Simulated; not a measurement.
A series of calculations on CH$_{8}$SSi

Part 1: Relaxation

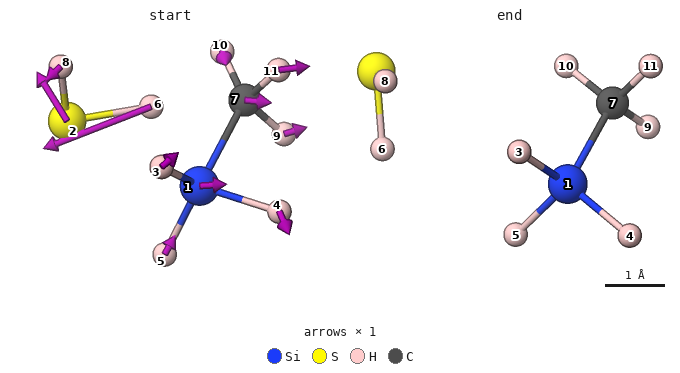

The structure of CH8SSi (started from a transition state, displaced along its imaginary mode) before (left) and after (right) a relaxation, at one scale. The purple arrows give the displacements, at their true length.

A ball-and-stick model, seen from a free direction.

Computed with RKS PBE0-D4/def2-TZVP. Set-up: force threshold 0.005 eV/Å; at most 200 steps.

Question: Summarise the run.

Answer: The largest move after the best rigid fit is that of H6, 2.01 Å. Largest moves by element: H 2.01 Å, S 1.03 Å, C 0.49 Å, Si 0.48 Å. Near-neighbour distances that change, for instance: H6–C7 1.593 → 4.007 Å, Si1–H6 1.918 → 3.529 Å, Si1–S2 2.671 → 3.973 Å, S2–H6 1.454 → 1.342 Å. Bond angles that change, for instance: Si1–C7–H10 136.8° → 110.1°, H4–Si1–C7 89.8° → 111.1°, Si1–C7–H11 99.0° → 110.8°. Over 23 accepted moves (28 points after the start) the energy falls by 37.4 kcal/mol. The largest force component goes from 1.3 to 0.0023 eV/Å. The line search rejected the trial steps at points 10, 15, 16, 20, 22 of the run, counted from 0. The forces were under the threshold at step 23 (counted from 0), but the run went on from there. Cost: 78 s on 4 threads of Arm Neoverse N1, on a shared host.

Part 2: Relaxation

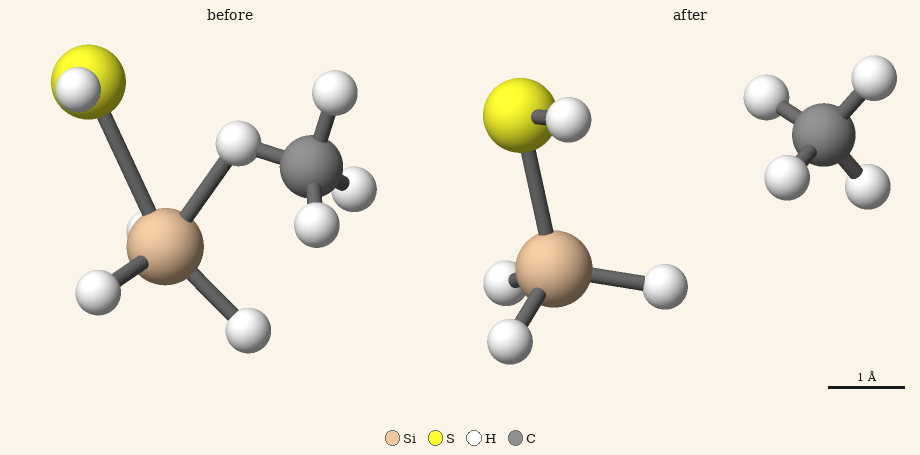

The structure of CH8SSi (started from a transition state, displaced along its imaginary mode) before (left) and after (right) a relaxation, at one scale.

The picture is a ball-and-stick view, seen at a tilt.

Level of theory: RKS PBE0-D4/def2-TZVP.

Input file:
```yaml
crystal:
  periodic: [false, false, false]
  atoms:
    - {symbol: Si, position_ang: [-0.029765, -0.047750, -1.126917]}
    - {symbol: S, position_ang: [1.355601, -1.745880, -0.109284]}
    - {symbol: H, position_ang: [1.157404, 0.639222, -1.661034]}
    - {symbol: H, position_ang: [-1.053431, 1.118986, -1.244898]}
    - {symbol: H, position_ang: [-0.838146, -1.134073, -1.708299]}
    - {symbol: H, position_ang: [-0.019797, -0.269492, 0.626813]}
    - {symbol: C, position_ang: [-0.607835, 0.444749, 1.080374]}
    - {symbol: H, position_ang: [2.355221, -0.921157, 0.289497]}
    - {symbol: H, position_ang: [-1.674671, 0.331332, 0.849823]}
    - {symbol: H, position_ang: [-0.371670, 0.104387, 2.084114]}
    - {symbol: H, position_ang: [-0.272810, 1.479776, 0.919810]}
basis:
  gaussian: {orbitals: def2-TZVP}
hamiltonian: {xc: pbe0, dispersion: d4}
relax: {f_tol: 0.005, max_steps: 200}
```

Run as
```bash
dft run in.yaml --threads 4 --pin off --events-out ev --progress --plain --max-ram 9574MiB
```

Question: Summarise the run.

Answer: The largest move after the best rigid fit is that of H5, 1.53 Å. Largest moves by element: H 1.53 Å, Si 1.04 Å, C 0.88 Å, S 0.59 Å. Near-neighbour distances that change, for instance: Si1–H6 1.768 → 3.700 Å, Si1–C7 2.334 → 4.236 Å, Si1–S2 2.416 → 2.138 Å, Si1–H4 1.557 → 1.484 Å. Bonds break, among them: Si1–H6 (1.77 → 3.70 Å). Bond angles that change, for instance: S2–Si1–H4 159.3° → 111.6°, S2–Si1–H3 91.1° → 111.5°, H3–Si1–H5 130.0° → 109.9°. Over 33 accepted moves (37 points after the start) the energy falls by 257.2 kJ/mol. Largest force component: 2.8 eV/Å at the start, 0.0019 eV/Å at the end. The line search rejected the trial steps at points 26, 29, 35, 36 of the run, counted from 0. The forces were under the threshold at step 12 (counted from 0), but the run went on from there. The run took 99 s on 4 threads of Arm Neoverse N1, with other jobs on the host.

Part 3: Reaction

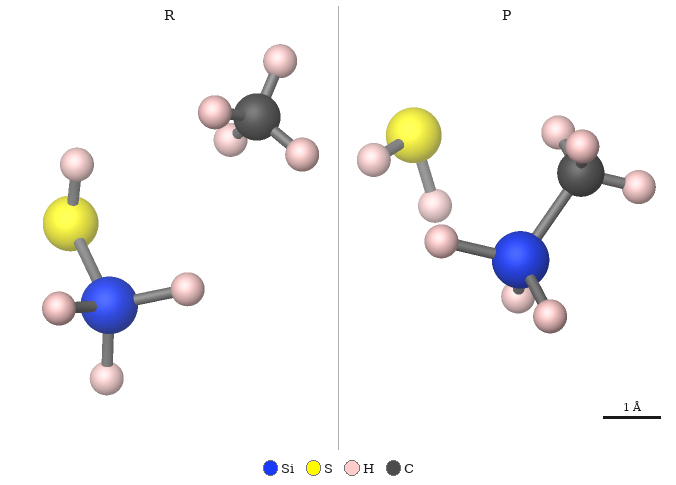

Reactant (R) and product (P) of one elementary step of CH8SSi. A ball-and-stick model, seen at a tilt.

Stationary points at PBE0-D4/def2-TZVP, single-point energies with CCSD(T)/CBS (def2-TZVPP where no basis is named). The energies are electronic, without zero-point or thermal terms, and both ends are the minima reached downhill from the saddle, with any fragments still in contact. CCSD(T)/CBS stands for a frozen-core estimate: MP2 correlation extrapolated from def2-TZVPP and def2-QZVPP, CCSD(T) minus MP2 from the smaller set.

**Predict the saddle point between them and the barrier.**

Counted by bonded pieces, R holds CH₄ + SiH₄S and P holds CH₆Si + H₂S. From R over the saddle to P, bonds form: C–Si (4.24 → 2.15 → 1.87 Å), H–S (3.27 → 1.80 → 1.34 Å). Bonds break: S–Si (2.14 → 2.54 → 3.97 Å), C–H (1.09 → 1.30 → 4.01 Å). The saddle has one imaginary mode, 991i cm⁻¹. With CCSD(T)/CBS the barrier is 70.9 kcal/mol from R and 56.9 kcal/mol from P, and P lies 13.9 kcal/mol above R.

The saddle point in the same view, with dashed sticks for the bonds that form or break:

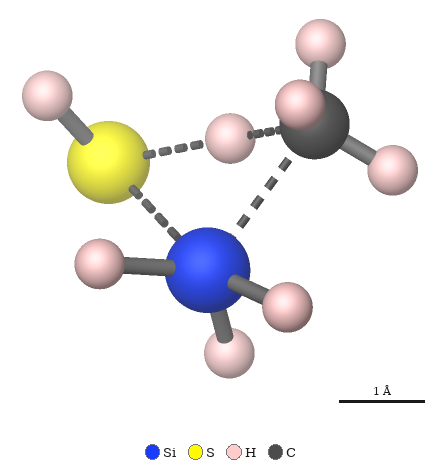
